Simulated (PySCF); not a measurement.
## Electronic structure of C8H10BP in real space

| atom | x (Å) | y (Å) | z (Å) |
| --- | --- | --- | --- |
| B | 2.5884 | -0.9025 | 0.3414 |
| P | 1.3763 | 0.1888 | -0.6566 |
| C | 0.4074 | -0.1960 | -2.1034 |
| C | -0.3549 | -0.0985 | -1.0247 |
| C | -1.6870 | -0.2170 | -0.4765 |
| C | -1.8956 | -0.0383 | 0.8985 |
| C | -3.1744 | -0.1542 | 1.4343 |
| C | -4.2541 | -0.4469 | 0.6018 |
| C | -4.0544 | -0.6265 | -0.7690 |
| C | -2.7790 | -0.5141 | -1.3085 |
| H | 2.1822 | -2.0437 | 0.2018 |
| H | 2.4820 | -0.4494 | 1.4737 |
| H | 3.6754 | -0.6690 | -0.1678 |
| H | 1.5815 | 1.5985 | -0.6313 |
| H | 0.4023 | -0.4344 | -3.1666 |
| H | -1.0402 | 0.1842 | 1.5409 |
| H | -3.3302 | -0.0174 | 2.5066 |
| H | -5.2584 | -0.5377 | 1.0224 |
| H | -4.9014 | -0.8573 | -1.4189 |
| H | -2.6164 | -0.6551 | -2.3795 |

Geometry: PBE0-D3(BJ)/def2-SVP.

Level of theory: PBE0/pcSseg-1, SCF density, gas phase, non-relativistic (PySCF 2.14.0).

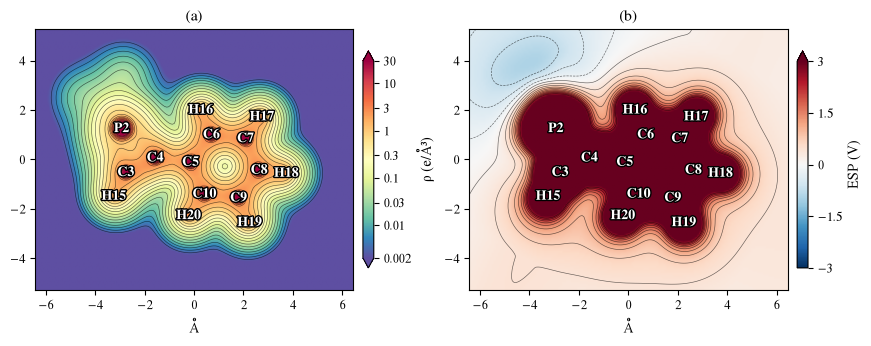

Figure 1. (a) electron density; (b) electrostatic potential on the plane of atoms C5, C6 and C7.

Describe what can be read from this map.

Answer. The plane passes through P, C and H nuclei. C–C (1.32 Å): ρ is about 2.3 e/Å³ halfway. C–P (1.78 Å): ρ is about 1.1 e/Å³ halfway. C–H (1.09 Å): ρ is about 2 e/Å³ halfway. C–C (1.39 Å): ρ at the midpoint is about 2.1 e/Å³. C–C (1.45 Å): ρ is about 1.8 e/Å³ halfway. In this plane, outside the dense part of the molecule, the potential is most negative (−0.9 V) near H12, which lies off the plane.

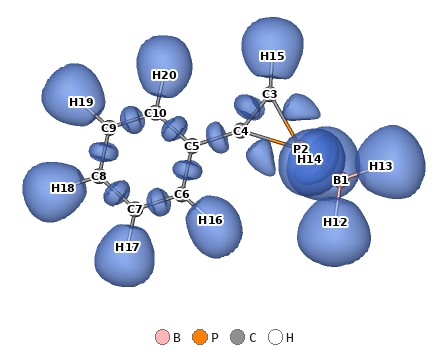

Figure 2. Isosurface of the ELF at 0.8 (blue), seen across its widest extent. Core shells and regions of very low density are left out.

Identify the bonds, lone pairs and shells in this picture.

Answer. The surface consists of one region between bonded B–P atoms (shared pairs), eight regions between bonded C–C atoms (shared pairs), two regions between bonded C–P atoms (shared pairs) and ten regions around hydrogen nuclei. Profiles from the grid: C–C (1.32 Å): the ELF peaks at about 0.85 between the atoms: a multiple bond. C–P (1.78 Å): the ELF peaks at about 0.80 between the atoms; a shared electron pair.

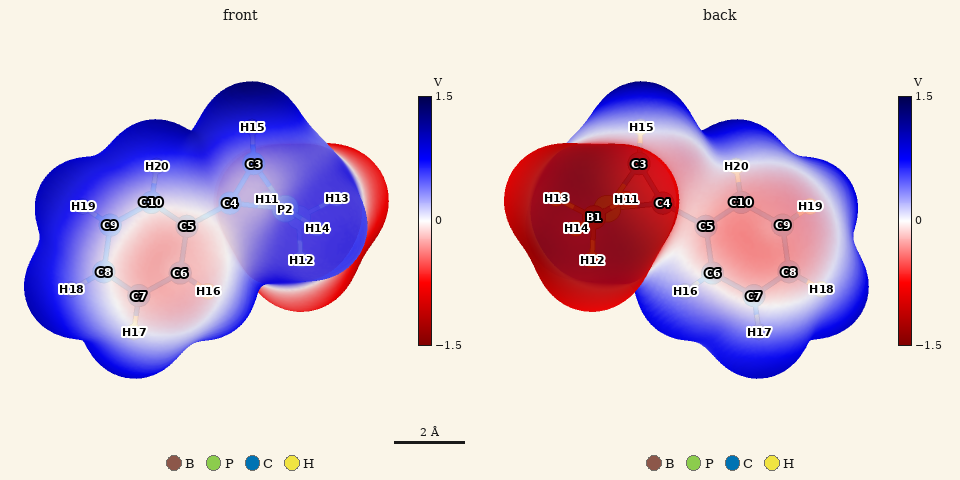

Figure 3. The electrostatic potential painted on the density surface at 0.001 e/bohr³, seen from the front and from behind; red is negative and blue positive.

Describe the electrostatic potential map.

Answer. The most negative region (about −1.4 V) lies over H11, the most positive (about +1.3 V) over H15.

How polar is the molecule by this calculation?

Answer. Its dipole moment is 5.80 D.

Time and hardware: the PBE0/pcSseg-1 NMR shielding run behind this (20 atoms in its input) needed 48 s (wall time) on one thread of AMD EPYC 9R45, with a peak memory of 1 GiB. The host was shared with other jobs, which can slow a run.
